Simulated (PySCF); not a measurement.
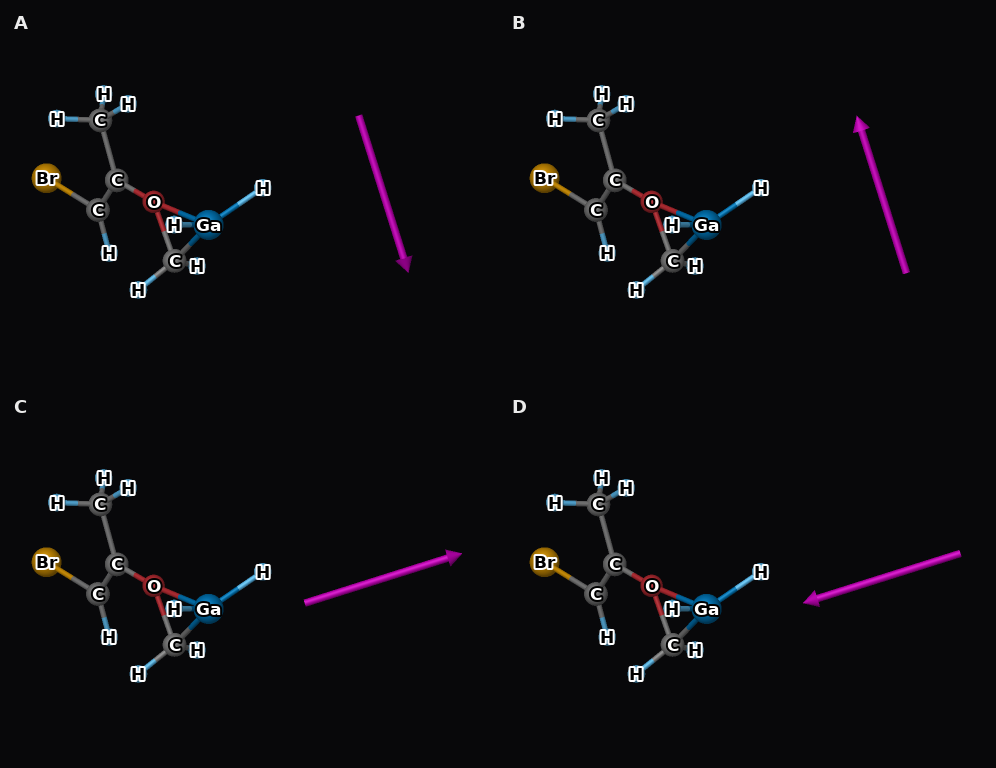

The same molecule four times, each with an arrow. The geometry was computed by an optimisation with GFN2-xTB. No frequency run is at hand to confirm it as a minimum. Level of theory: B3LYP/pcJ-1 (pcSseg-1 on Br) (pcSseg-1 on Ga), gas phase (PySCF 2.14.0).

Which arrow points along the dipole moment, from the negative to the positive end?

A. The dipole moment is 0.63 D.

The geometry is semi-empirical. Around Br, Ga such bond lengths and angles can be off by a tenth of an ångström or more and by several degrees, and values that hang on the shape move with them.

Cost: the PySCF run behind this (15 atoms in its input) took 3.1 min (wall time) on one thread (processor not recorded).
